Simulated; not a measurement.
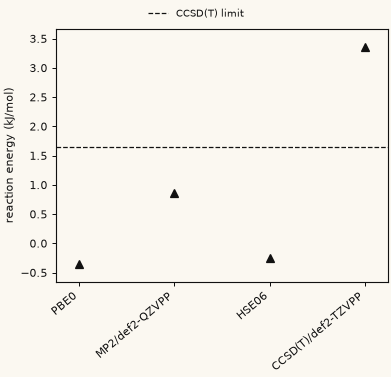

Electronic reaction energy of BHSF₂ (FB(F)S) + GaSiH₄OF ([F][GaH][O][SiH3]) → BSiH₄SOF (FB(S)O[SiH3]) + GaHF₂ ([F][GaH][F]) (SMILES in brackets) at several levels (functionals in def2-TZVPP unless a basis is named), isolated molecules at PBE0-D4 triple-zeta geometries, minima by their frequencies, no zero-point or thermal terms. The line is frozen-core CCSD(T) at the basis limit (MP2 extrapolated from triple and quadruple zeta, plus CCSD(T) less MP2 in a smaller set). The distance of MP2/def2-QZVPP and CCSD(T)/def2-TZVPP to the limit includes basis error.

> What do zero-point energy and temperature add?

Zero-point change −0.1 kJ/mol; at 298.15 K and 1 bar the CCSD(T) limit plus thermal terms gives an enthalpy of reaction of 1.5 and a free energy of 4.6 kJ/mol (harmonic PBE0-D4 modes, ideal gas).

> Give the values.

| level | kJ/mol | less CCSD(T) limit |
| --- | --- | --- |
| PBE0 | −0.4 | −2.0 |
| MP2/def2-QZVPP | 0.9 | −0.8 |
| HSE06 | −0.3 | −1.9 |
| CCSD(T)/def2-TZVPP | 3.4 | 1.7 |
| CCSD(T) limit | 1.6 | 0.0 |

Note: no scalar relativity up to krypton; outer-core shells are correlated without core-valence functions, which makes the correlated values less sure; one conformer of each flexible molecule.
